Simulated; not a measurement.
# Ca3Si2N: from a guess to a relaxed structure, part 2 of 3

Aim: relax a trial structure of Ca3Si2N and see where it ends.

DFT PBE, scalar-relativistic, plane waves, PAW. Earlier steps stand in the parts before.

### Step 4. A loose first relaxation

Input file input.yaml:

```yaml
crystal:
  lattice:
    - [4.49380145, 0.0, 0.0]
    - [0.0, 4.49380145, 0.0]
    - [0.0, 0.0, 5.52452552]
  atoms:
    - { symbol: Ca, position: [0.0, 0.5, 0.5] }
    - { symbol: Ca, position: [0.5, 0.0, 0.5] }
    - { symbol: Ca, position: [0.0, 0.0, 0.5] }
    - { symbol: Si, position: [0.0, 0.0, 0.8680804] }
    - { symbol: Si, position: [0.0, 0.0, 0.1319196] }
    - { symbol: "N", position: [0.5, 0.5, 0.5] }
basis:
  ecutwfc: 420
kpoints:
  mp_grid: { grid: [4, 4, 4] }
hamiltonian:
  xc: pbe
scf:
  occupations: { method: gaussian, width: 0.1 }
  lower_state_search: "off"
output:
  forces: true
  stress: true
  eigenvalues: true
relax:
  adjacent_minimum: "off"
  f_tol: 0.04
  max_steps: 70
  cell: { stress_tol: 0.4 }
```

Launch:

```
$ dft run input.yaml --threads 1 --pin off --max-ram 2560MiB --backend cpu --events-out ev --progress --plain --runs-dir out
```

Standard output:

```text
Warning: RAYON_NUM_THREADS=1 ignored (pool sized by the plan → 1); use --threads N
Engine: dft, x86_64-unknown-linux-gnu
Pseudopotentials: kind: paw
Pseudopotential: Ca, paw, valence charge 10, recommended cutoff 420 eV (normal), Ca.paw
Pseudopotential: Si, paw, valence charge 4, recommended cutoff 420 eV (normal), Si.paw
Pseudopotential: N, paw, valence charge 5, recommended cutoff 420 eV (normal), N.paw
Functional definition: PBE
  parameter kappa = 0.804
  parameter beta = 0.06672455060314922
  exchange = pbe_x(kappa = kappa, mu = beta*pi^2/3)
  correlation = pbe_c(beta = beta)
Crystal: 6 atoms, lattice volume = 111.564 Å³
Basis set: ecut = 420 eV, 2187 PW (Γ), exchange–correlation on 64×64×80 points (8 copies of the dense FFT grid, shifted against one another)
Bands: 28, of which v1, the nominal top of the filled ones, is band 22 counted from 1 (21 counted from 0)
Symmetry: 16 space group operations
Space group: P4/mmm (ITA 123), of the structure as read, at distance tolerance 4.8e-5 Å
k-points: 18 of 64
Non-local potential: Ca, projectors of the file, l = 0: 3, l = 1: 2, l = 2: 2
Non-local potential: Si, projectors of the file, l = 0: 2, l = 1: 2, l = 2: 2
Non-local potential: N, projectors of the file, l = 0: 2, l = 1: 2, l = 2: 1
PAW form: soft (Blöchl's): semilocal exchange-correlation on the pseudo side does not see the compensation charge
PAW one-centre angular grid: Ca, 110 points (default); XC on 64 Gauss nodes
PAW one-centre angular grid: Si, 110 points (default); XC on 64 Gauss nodes
PAW one-centre angular grid: N, 110 points (default); XC on 64 Gauss nodes
Initial density: superposition of atomic densities (neutral atoms: chi_scale 0, normalization atom), corrected by the library's trained network
Initial wavefunctions: pseudopotential atomic-orbital guess
Functional: x = pbe(κ = 0.804, μ = 0.2195149727645171), c = pbe(β = 0.06672455060314922)
SCF iter   1: F=—  HF=-7081.041862 eV  |F-HF|=—  |Δ(HF+E_count)|=         —  Δρ=1.80e-2  dr2=5.21e-1  ethr=1.77e-3  ⟨swp⟩=10.1  Hψ=3145  notcnv=0  defer=1
preconditioner: auto → LDOS  [insulator: Δε(μ)=0.174 eV  Ē_g=6.220 eV  σ=0.100 eV  W_gap=0.67  n_scr=28 (ndim 8)  ℏωp=15.3 eV  f_vac=0.120  D(μ)=1.39/eV (n_scr^D=6)  ε∞_Penn≈7.1  β→1.0]
SCF iter   2: F=—  HF=-7080.976753 eV  |F-HF|=—  |Δ(HF+E_count)|=   6.51e-2  Δρ=1.08e-2  dr2=2.10e-1  ethr=1.21e-3  ⟨swp⟩=3.0  Hψ=973  notcnv=0  defer=23
SCF iter   3: F=—  HF=-7080.937688 eV  |F-HF|=—  |Δ(HF+E_count)|=   3.91e-2  Δρ=1.98e-3  dr2=7.72e-3  ethr=4.87e-4  ⟨swp⟩=2.1  Hψ=727  notcnv=0  defer=23
SCF iter   4: F=—  HF=-7080.937517 eV  |F-HF|=—  |Δ(HF+E_count)|=   1.71e-4  Δρ=5.84e-4  dr2=2.87e-4  ethr=1.80e-5  ⟨swp⟩=2.0  Hψ=655  notcnv=0  defer=23
SCF iter   5: F=—  HF=-7080.937552 eV  |F-HF|=—  |Δ(HF+E_count)|=   3.46e-5  Δρ=1.80e-4  dr2=1.97e-5  ethr=6.68e-7  ⟨swp⟩=2.0  Hψ=669  notcnv=0  defer=23
SCF iter   6: F=—  HF=-7080.935583 eV  |F-HF|=—  |Δ(HF+E_count)|=   1.97e-3  Δρ=5.81e-5  dr2=4.53e-6  ethr=4.59e-8  ⟨swp⟩=2.1  Hψ=890  notcnv=0  defer=23
SCF iter   7: F=-7080.935582 eV  HF=-7080.935582 eV  |F-HF|=3.57e-8  |Δ(HF+E_count)|=   1.76e-7  Δρ=1.11e-5  dr2=8.33e-8  ethr=2.33e-10  ⟨swp⟩=10.6  Hψ=2803  notcnv=0
SCF 1 converged in 7 iterations: F = -7080.935582 eV  dr2 = 8.33e-8
relax step   1: F+E_penalty+E_count = -7080.93558240 eV  Δ(F+E_penalty+E_count) = +0.000e0 eV  max|allowed force component| = 3.980e1 eV/Å  Δτ_max = 0.0000 Å  P = +65.059 GPa  Ω = 111.564 Å³  (7 SCF iters, dr2 threshold 1.00e-7 eV, accepted)
Crystal: 6 atoms, lattice volume = 120.190 Å³
Basis set: ecut = 420 eV, 2347 PW (Γ), exchange–correlation on 64×64×80 points (8 copies of the dense FFT grid, shifted against one another)
Initial density: handed on by an earlier stage of this run
Initial wavefunctions: those handed on with the density
iter 1 solved again at ethr=1.30e-3 eV; its pass at ethr=3.10e-3 eV (dr2=5.60e-1 eV) is discarded
SCF iter   1: F=—  HF=-7089.954433 eV  |F-HF|=—  |Δ(HF+E_count)|=         —  Δρ=1.58e-2  dr2=5.54e-1  ethr=1.30e-3  ⟨swp⟩=1.0  Hψ=2887  notcnv=0
preconditioner: auto → LDOS  [metal: Δε(μ)=0.091 eV  Ē_g=6.003 eV  σ=0.100 eV  W_gap=0.47  n_scr=28 (ndim 8)  ℏωp=14.8 eV  f_vac=0.134  D(μ)=3.93/eV (n_scr^D=28)  β→1.0]
SCF iter   2: F=—  HF=-7089.824915 eV  |F-HF|=—  |Δ(HF+E_count)|=   1.30e-1  Δρ=9.52e-3  dr2=1.73e-1  ethr=1.29e-3  ⟨swp⟩=2.9  Hψ=835  notcnv=0
SCF iter   3: F=—  HF=-7089.815531 eV  |F-HF|=—  |Δ(HF+E_count)|=   9.38e-3  Δρ=2.26e-3  dr2=8.08e-3  ethr=4.02e-4  ⟨swp⟩=2.0  Hψ=816  notcnv=0  defer=12
SCF iter   4: F=—  HF=-7089.817796 eV  |F-HF|=—  |Δ(HF+E_count)|=   2.27e-3  Δρ=9.29e-4  dr2=1.43e-3  ethr=1.88e-5  ⟨swp⟩=2.0  Hψ=667  notcnv=0  defer=12
SCF iter   5: F=—  HF=-7089.817712 eV  |F-HF|=—  |Δ(HF+E_count)|=   8.39e-5  Δρ=2.39e-4  dr2=1.13e-4  ethr=3.33e-6  ⟨swp⟩=2.0  Hψ=647  notcnv=0  defer=12
SCF iter   6: F=—  HF=-7089.815730 eV  |F-HF|=—  |Δ(HF+E_count)|=   1.98e-3  Δρ=7.52e-5  dr2=8.96e-6  ethr=2.63e-7  ⟨swp⟩=2.0  Hψ=813  notcnv=0  defer=12
SCF iter   7: F=—  HF=-7089.815729 eV  |F-HF|=—  |Δ(HF+E_count)|=   3.74e-7  Δρ=2.77e-5  dr2=1.11e-6  ethr=2.08e-8  ⟨swp⟩=2.0  Hψ=798  notcnv=0  defer=12
SCF iter   8: F=-7089.815729 eV  HF=-7089.815729 eV  |F-HF|=2.54e-8  |Δ(HF+E_count)|=   1.96e-8  Δρ=6.68e-6  dr2=6.43e-8  ethr=1.40e-9  ⟨swp⟩=9.7  Hψ=2266  notcnv=0
SCF 2 converged in 8 iterations: F = -7089.815729 eV  dr2 = 6.43e-8
relax step   2: F+E_penalty+E_count = -7089.81572935 eV  Δ(F+E_penalty+E_count) = -8.880e0 eV  max|allowed force component| = 9.312e0 eV/Å  Δτ_max = 0.0983 Å  P = +41.818 GPa  Ω = 120.190 Å³  energy of the carried Pulay correction = -4.828e-3 eV  (8 SCF iters, dr2 threshold 6.00e-7 eV, accepted)
Crystal: 6 atoms, lattice volume = 129.493 Å³
Basis set: ecut = 420 eV, 2533 PW (Γ), exchange–correlation on 64×64×80 points (8 copies of the dense FFT grid, shifted against one another)
iter 1 solved again at ethr=8.55e-4 eV; its pass at ethr=3.10e-3 eV (dr2=3.68e-1 eV) is discarded
SCF iter   1: F=—  HF=-7093.019901 eV  |F-HF|=—  |Δ(HF+E_count)|=         —  Δρ=8.83e-3  dr2=3.69e-1  ethr=8.55e-4  ⟨swp⟩=1.0  Hψ=2794  notcnv=0
preconditioner: auto → LDOS  [metal: Δε(μ)=0.038 eV  Ē_g=5.954 eV  σ=0.100 eV  W_gap=0.21  n_scr=28 (ndim 8)  ℏωp=14.2 eV  f_vac=0.132  D(μ)=6.50/eV (n_scr^D=56)  β→1.0]
SCF iter   2: F=—  HF=-7092.943783 eV  |F-HF|=—  |Δ(HF+E_count)|=   7.61e-2  Δρ=5.00e-3  dr2=5.67e-2  ethr=8.55e-4  ⟨swp⟩=2.1  Hψ=753  notcnv=0
SCF iter   3: F=—  HF=-7092.940894 eV  |F-HF|=—  |Δ(HF+E_count)|=   2.89e-3  Δρ=2.37e-3  dr2=1.80e-2  ethr=1.32e-4  ⟨swp⟩=2.1  Hψ=749  notcnv=0  defer=1
SCF iter   4: F=—  HF=-7092.939604 eV  |F-HF|=—  |Δ(HF+E_count)|=   1.29e-3  Δρ=9.74e-4  dr2=1.50e-3  ethr=4.19e-5  ⟨swp⟩=2.0  Hψ=629  notcnv=0  defer=1
SCF iter   5: F=—  HF=-7092.939298 eV  |F-HF|=—  |Δ(HF+E_count)|=   3.06e-4  Δρ=2.88e-4  dr2=1.53e-4  ethr=3.50e-6  ⟨swp⟩=2.0  Hψ=844  notcnv=0  defer=2
SCF iter   6: F=—  HF=-7092.937161 eV  |F-HF|=—  |Δ(HF+E_count)|=   2.14e-3  Δρ=7.73e-5  dr2=1.17e-5  ethr=3.57e-7  ⟨swp⟩=2.0  Hψ=825  notcnv=0  defer=2
SCF iter   7: F=-7092.937163 eV  HF=-7092.937163 eV  |F-HF|=2.48e-7  |Δ(HF+E_count)|=   2.26e-6  Δρ=1.41e-5  dr2=1.94e-7  ethr=1.40e-9  ⟨swp⟩=6.9  Hψ=2837  notcnv=0
the search or the solves at the SCF's close seem to have found levels that the self-consistency loop had missed (the run counts 1). By its estimate they hold under 1e-12 electrons; where the run keeps them, the occupations were computed again with them
SCF 3 converged in 7 iterations: F = -7092.937163 eV  dr2 = 1.94e-7
relax step   3: F+E_penalty+E_count = -7092.93716319 eV  Δ(F+E_penalty+E_count) = -3.121e0 eV  max|allowed force component| = 4.070e0 eV/Å  Δτ_max = 0.0144 Å  P = +30.335 GPa  Ω = 129.493 Å³  energy of the carried Pulay correction = -9.650e-3 eV  (7 SCF iters, dr2 threshold 6.00e-7 eV, accepted)
[... from here on, the SCF cycles and remarks between the steps are left out ...]
relax step   4: F+E_penalty+E_count = -7095.20805858 eV  Δ(F+E_penalty+E_count) = -2.271e0 eV  max|allowed force component| = 8.784e-1 eV/Å  Δτ_max = 0.0094 Å  P = +21.170 GPa  Ω = 140.047 Å³  energy of the carried Pulay correction = -1.469e-2 eV  (8 SCF iters, dr2 threshold 6.00e-7 eV, accepted)
relax step   5: F+E_penalty+E_count = -7096.71439869 eV  Δ(F+E_penalty+E_count) = -1.506e0 eV  max|allowed force component| = 2.073e-2 eV/Å  Δτ_max = 0.0030 Å  P = +13.535 GPa  Ω = 151.147 Å³  energy of the carried Pulay correction = -1.957e-2 eV  (8 SCF iters, dr2 threshold 6.00e-7 eV, accepted)
relax step   6: F+E_penalty+E_count = -7097.68010863 eV  Δ(F+E_penalty+E_count) = -9.657e-1 eV  max|allowed force component| = 2.382e-1 eV/Å  Δτ_max = 0.0079 Å  P = +6.924 GPa  Ω = 164.597 Å³  energy of the carried Pulay correction = -2.496e-2 eV  (8 SCF iters, dr2 threshold 6.00e-7 eV, accepted)
relax step   7: F+E_penalty+E_count = -7098.12541863 eV  Δ(F+E_penalty+E_count) = -4.453e-1 eV  max|allowed force component| = 1.893e-1 eV/Å  Δτ_max = 0.0108 Å  P = +1.141 GPa  Ω = 182.967 Å³  energy of the carried Pulay correction = -3.155e-2 eV  (8 SCF iters, dr2 threshold 6.00e-7 eV, accepted)
relax step   8: F+E_penalty+E_count = -7098.14752646 eV  Δ(F+E_penalty+E_count) = -2.211e-2 eV  max|allowed force component| = 1.159e-1 eV/Å  Δτ_max = 0.0032 Å  P = +0.182 GPa  Ω = 188.093 Å³  energy of the carried Pulay correction = -3.326e-2 eV  (7 SCF iters, dr2 threshold 6.00e-7 eV, accepted)
relax step   9: F+E_penalty+E_count = -7098.14930425 eV  Δ(F+E_penalty+E_count) = -1.778e-3 eV  max|allowed force component| = 4.289e-2 eV/Å  Δτ_max = 0.0027 Å  P = +0.092 GPa  Ω = 190.034 Å³  energy of the carried Pulay correction = -3.389e-2 eV  (6 SCF iters, dr2 threshold 6.00e-7 eV, accepted)
relax step  10: F+E_penalty+E_count = -7098.14966015 eV  Δ(F+E_penalty+E_count) = -3.559e-4 eV  max|allowed force component| = 1.656e-3 eV/Å  Δτ_max = 0.0005 Å  P = +0.004 GPa  Ω = 190.059 Å³  energy of the carried Pulay correction = -3.389e-2 eV  (6 SCF iters, dr2 threshold 1.15e-7 eV, accepted)
relax step  11: F+E_penalty+E_count = -7098.68753359 eV  Δ(F+E_penalty+E_count) = -5.379e-1 eV  max|allowed force component| = 7.652e-2 eV/Å  Δτ_max = 0.0000 Å  P = +2.565 GPa  Ω = 190.059 Å³  stress off target by 4.33e0 GPa  SCF on the basis re-selected at this cell (its energy is not comparable with the rows above)  (8 SCF iters)
relax step  12: F+E_penalty+E_count = -7098.82932591 eV  Δ(F+E_penalty+E_count) = -1.418e-1 eV  max|allowed force component| = 1.605e-2 eV/Å  Δτ_max = 0.0094 Å  P = +0.758 GPa  Ω = 205.788 Å³  energy of the carried Pulay correction = -7.280e-3 eV  (8 SCF iters, dr2 threshold 6.00e-7 eV, accepted)
relax step  13: F+E_penalty+E_count = -7098.84171665 eV  Δ(F+E_penalty+E_count) = -1.239e-2 eV  max|allowed force component| = 4.188e-3 eV/Å  Δτ_max = 0.0041 Å  P = +0.068 GPa  Ω = 213.198 Å³  energy of the carried Pulay correction = -1.239e-2 eV  (7 SCF iters, dr2 threshold 6.00e-7 eV, accepted)
Basis set: ecut = 420 eV, 4145 PW (Γ), exchange–correlation on 72×72×100 points (8 copies of the dense FFT grid, shifted against one another)
iter 1 solved again at ethr=9.27e-6 eV; its pass at ethr=3.10e-3 eV (dr2=3.99e-3 eV) is discarded
SCF iter   1: F=—  HF=-7098.854824 eV  |F-HF|=—  |Δ(HF+E_count)|=         —  Δρ=3.05e-4  dr2=1.07e-4  ethr=9.27e-6  ⟨swp⟩=3.0  Hψ=4323  notcnv=0
eigensolver tolerance schedule: the retry pair's looser diagonalisation over-reported the residual by 36.11 of it (diagonalisation noise at 0.12 of the residual, at the tolerance the schedule requests for it); recorded, not acted on — ethr = c·dr2/N_el stays at c = 1.0e-1
preconditioner: auto → LDOS  [metal: Δε(μ)=0.062 eV  Ē_g=4.764 eV  σ=0.100 eV  W_gap=0.34  n_scr=36 (ndim 8)  ℏωp=11.1 eV  f_vac=0.177  D(μ)=2.73/eV (n_scr^D=14)  β→1.0]
SCF iter   2: F=—  HF=-7098.855012 eV  |F-HF|=—  |Δ(HF+E_count)|=   1.88e-4  Δρ=2.99e-4  dr2=3.35e-4  ethr=2.50e-7  ⟨swp⟩=2.0  Hψ=722  notcnv=0
SCF iter   3: F=—  HF=-7098.854989 eV  |F-HF|=—  |Δ(HF+E_count)|=   2.36e-5  Δρ=2.75e-5  dr2=4.67e-6  ethr=2.50e-7  ⟨swp⟩=2.0  Hψ=672  notcnv=0
SCF iter   4: F=—  HF=-7098.854569 eV  |F-HF|=—  |Δ(HF+E_count)|=   4.20e-4  Δρ=1.01e-5  dr2=4.31e-7  ethr=1.09e-8  ⟨swp⟩=2.0  Hψ=906  notcnv=0
SCF iter   5: F=—  HF=-7098.854564 eV  |F-HF|=—  |Δ(HF+E_count)|=   4.33e-6  Δρ=5.74e-6  dr2=1.13e-7  ethr=1.00e-9  ⟨swp⟩=1.6  Hψ=521  notcnv=0
SCF iter   6: F=—  HF=-7098.854564 eV  |F-HF|=—  |Δ(HF+E_count)|=   3.92e-8  Δρ=3.15e-6  dr2=1.18e-7  ethr=2.64e-10  ⟨swp⟩=2.0  Hψ=656  notcnv=0
SCF iter   7: F=-7098.854564 eV  HF=-7098.854564 eV  |F-HF|=3.63e-10  |Δ(HF+E_count)|=   1.61e-8  Δρ=7.06e-7  dr2=1.77e-9  ethr=8.93e-12  ⟨swp⟩=6.4  Hψ=2415  notcnv=0
SCF 14 converged in 7 iterations: F = -7098.854564 eV  dr2 = 1.77e-9
relax step  14: F+E_penalty+E_count = -7098.85456437 eV  Δ(F+E_penalty+E_count) = -1.285e-2 eV  max|allowed force component| = 4.406e-3 eV/Å  Δτ_max = 0.0000 Å  P = +0.076 GPa  Ω = 213.198 Å³  stress off target by 1.36e-1 GPa  SCF on the basis re-selected at this cell (its energy is not comparable with the rows above)  (7 SCF iters)
basis re-selected at this cell: Δ(F+E_penalty+E_count) = -1.285e-2 eV, ΔP = +0.008 GPa vs the last step (what re-selecting the basis moved, of the pressure what is left beyond the Pulay correction that the steps carried, after the strain that the cell walked since its last selection, with what the two solves' SCF thresholds leave and, on support functions, any second-order correction that the steps lacked; it is no measure of the basis error at this ecutwfc). The dense FFT grid was sized anew with the basis: this SCF ran on 36×36×50 points, the steps before it on 36×36×48, so part of this shift can come from that change (see relax.cell in the input reference). This SCF's stress stands 1.36e-1 GPa from its target on what of the cell is left free (relax.cell.stress_tol is 4.00e-1 GPa) and its largest allowed force component is 4.41e-3 eV/Å (relax.f_tol is 4.00e-2 eV/Å): within both
SCF converged after 7 iterations
Free energy (F): -7098.854564 eV
Harris-Foulkes:  -7098.854564 eV  (|F-HF|=3.63e-10)
Internal energy: -7098.840847 eV  (E = F + TS)
E sigma→0 (E₀):  -7098.847706 eV
Entropy (-TS):   -0.013717 eV (-2.286 meV/atom)
Fermi energy:    2.637139 eV
--- Per-component energies (eV) ---
  E_band       = -608.340196
  E_kinetic    = 1037.745507
  E_local      = -4442.492591  (includes V_loc(G=0)·N_el)
  E_nonlocal   = 291.609418
  E_hartree    = 1698.577676
  E_xc         = -577.314722
  E_vxc        = -676.615779  (∫ρ·V_xc dr)
  E_paw        = -3726.178267  (= ΣΔE_a)
  E_vpaw       = -215.743527  (= ΣTr[D̂ρ^β])
  E_aug_tail   = 0.000078  (compensation charges beyond the density's cutoff)
  E_ewald      = -1380.787945
  E_smearing   = -0.013717  (= −TS)
  E_closure    = 0.000000  (closes the sum)
  Σ components = -7098.854564   (vs F -7098.854564, Δ=0.00e0)
--- Forces (eV/Å), atoms counted from 1 ---
  atom   1  Ca     0.00000000    -0.00000000     0.00000000
  atom   2  Ca     0.00000000     0.00000000     0.00000000
  atom   3  Ca     0.00000000    -0.00000000     0.00000000
  atom   4  Si     0.00000000     0.00000000     0.00440592
  atom   5  Si     0.00000000     0.00000000    -0.00440592
  atom   6  N      0.00000000     0.00000000     0.00000000
  max |Σ_I F_I| component: 8.67e-19 eV/Å
--- Stress (GPa, compression-positive) ---
        0.046219       0.000000       0.000000
        0.000000       0.046219       0.000000
        0.000000       0.000000       0.135608
  P = ⅓ Tr σ = 0.0760 GPa (0.760 kbar)
--- Band table (eV; the first three rows and the last of 18) ---
  k-point 0: bands = ["-39.1124", "-38.9676", "-38.5609", "-21.1466", "-21.1466", "-20.0168", "-19.9158", "-19.7305", "-19.7305", "-19.4697", "-19.2423", "-19.2423", "-9.0679", "-5.6491", "-2.0261", "-0.0874", "1.5237", "1.5237", "2.1841", "2.1890", "2.1890", "2.3109", "2.3446", "2.3446", "2.4572", "2.9275", "5.0013", "5.5022"]
  k-point 1: bands = ["-39.1124", "-38.9676", "-38.5609", "-21.1466", "-21.1466", "-20.0168", "-19.9158", "-19.7305", "-19.7305", "-19.4698", "-19.2423", "-19.2423", "-9.0677", "-5.5787", "-2.4740", "0.5823", "1.5107", "1.5107", "1.7626", "1.7626", "2.1852", "2.2322", "2.4803", "2.9302", "3.1086", "3.1086", "5.1904", "5.5845"]
  k-point 2: bands = ["-39.1124", "-38.9676", "-38.5609", "-21.1466", "-21.1466", "-20.0169", "-19.9158", "-19.7305", "-19.7305", "-19.4699", "-19.2423", "-19.2423", "-9.0676", "-5.5000", "-2.8130", "1.2583", "1.4739", "1.4739", "1.6278", "1.6278", "2.0801", "2.1862", "2.5028", "2.9328", "4.1907", "4.1907", "4.2833", "4.2833"]
  k-point 17: bands = ["-38.9771", "-38.9771", "-38.7016", "-20.4226", "-20.3602", "-20.0939", "-20.0939", "-19.9271", "-19.9271", "-19.8116", "-19.6670", "-19.5572", "-8.8403", "-5.4247", "-2.5736", "0.5394", "0.5394", "1.3006", "1.3440", "1.3440", "1.8969", "3.0695", "3.0695", "4.2438", "4.6365", "5.1023", "5.1023", "5.1707"]
--- Relaxed structure (12 steps of the walk, 12 accepted, 2 SCFs on fresh bases) ---
  F+E_penalty+E_count = -7098.85456437 eV   max|allowed force component| = 4.406e-3 eV/Å   (the final SCF, on the basis selected at the relaxed cell)
  cell:  # Å, volume = 213.1977 Å³
    - [5.3681886239755565, 1.1011662125367887e-33, 0.0]
    - [1.1011662125367887e-33, 5.3681886239755565, 0.0]
    - [0.0, 0.0, 7.398216667463013]
  atoms:
    - { symbol: Ca, position: [-5.824107275825067e-34, 0.5, 0.5] }
    - { symbol: Ca, position: [0.5, 4.321322802453628e-36, 0.5] }
    - { symbol: Ca, position: [1.0217364931225117e-35, 4.941793606776877e-35, 0.5] }
    - { symbol: Si, position: [-2.704331940731635e-34, -1.3852298445928237e-34, 0.8533459046370933] }
    - { symbol: Si, position: [-2.6816266853289124e-34, 3.484262695440828e-36, 0.14665409536290666] }
    - { symbol: N, position: [0.5, 0.5, 0.5] }
```

It took 2.8 min on 1 thread of Intel Xeon at 2.50GHz (Skylake/Cascade Lake), shared host; peak memory 0.47 GiB.

The steps of the relaxation:

```csv
step,E - E(step 1) (eV/cell),largest force component (eV/Å),pressure (GPa),volume (Å³)
1,0.0000,39.8005,65.06,111.56
2,-8.8801,9.3124,41.82,120.19
3,-12.0016,4.0698,30.34,129.49
4,-14.2725,0.8784,21.17,140.05
5,-15.7788,0.0207,13.54,151.15
6,-16.7445,0.2382,6.92,164.60
7,-17.1898,0.1893,1.14,182.97
8,-17.2119,0.1159,0.18,188.09
9,-17.2137,0.0429,0.09,190.03
10,-17.2141,0.0017,0.00,190.06
11,-17.7520,0.0765,2.56,190.06
12,-17.8937,0.0160,0.76,205.79
13,-17.9061,0.0042,0.07,213.20
14,-17.9190,0.0044,0.08,213.20
```

Step 1 is the start. Steps 11, 14 each repeat the geometry before them on a plane-wave basis chosen anew, so the energy can jump there without any move.

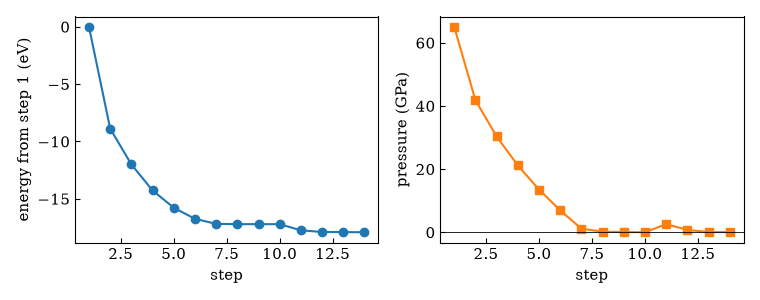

Energy and pressure along the relaxation.

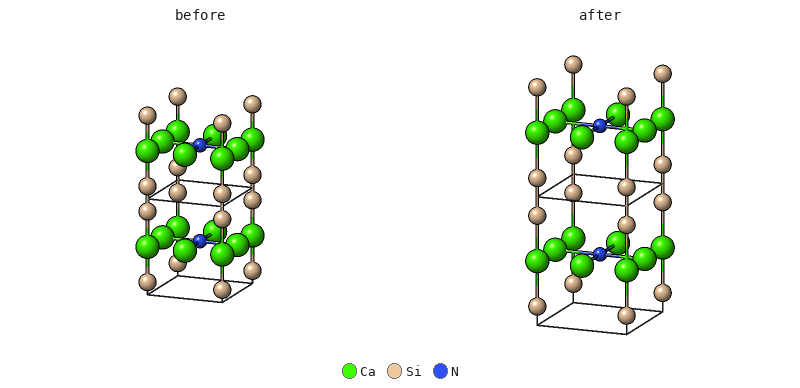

The structure before (left) and after (right) the relaxation, drawn at the same scale.

|  | before | after | change |
| --- | --- | --- | --- |
| a (Å) | 4.494 | 5.368 | +19.5 % |
| b (Å) | 4.494 | 5.368 | +19.5 % |
| c (Å) | 5.525 | 7.398 | +33.9 % |
| volume (Å³/atom) | 18.59 | 35.53 | +91.1 % |
| shortest distance (Å) | 1.458 | 2.170 | +48.9 % |
| space group (0.01 Å) | P4/mmm | P4/mmm | same |

The run keeps the 16 symmetry operations of the start, so it could not have lowered the symmetry.

[end of part 2 of 3]
